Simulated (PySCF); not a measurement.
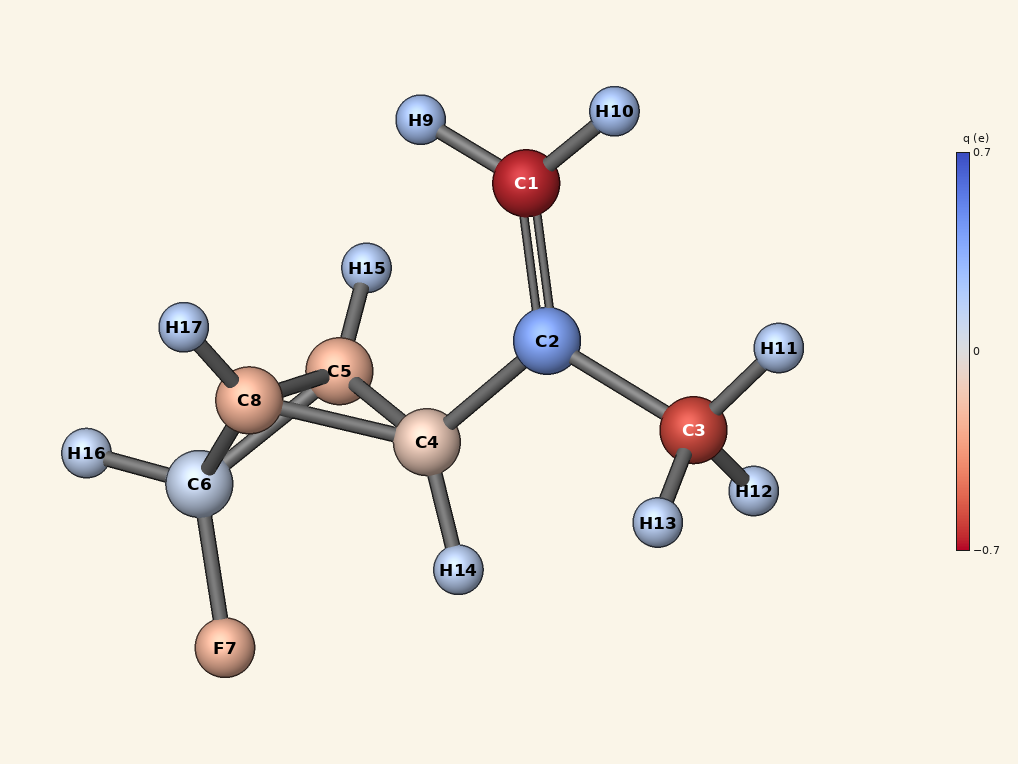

Atoms are coloured by their ESP-fitted charges. The computed structure is the end point of a GFN2-xTB optimisation. No frequency run is at hand to confirm it as a minimum. Method: PBE0/pcSseg-1, gas phase (PySCF 2.14.0).

List the ESP-fitted charges.

```tsv
atom	value (e)
C1	−0.66
C2	0.38
C3	−0.58
C4	−0.12
C5	−0.23
C6	0.11
F7	−0.23
C8	−0.24
H9	0.22
H10	0.22
H11	0.17
H12	0.16
H13	0.16
H14	0.15
H15	0.18
H16	0.14
H17	0.18
```

Cost: the PBE0/pcSseg-1 NMR shielding run behind this (17 atoms in its input) took 36 s of wall time on one thread of Arm Neoverse V1, with a peak memory of 0.82 GiB. The host was shared with other jobs.
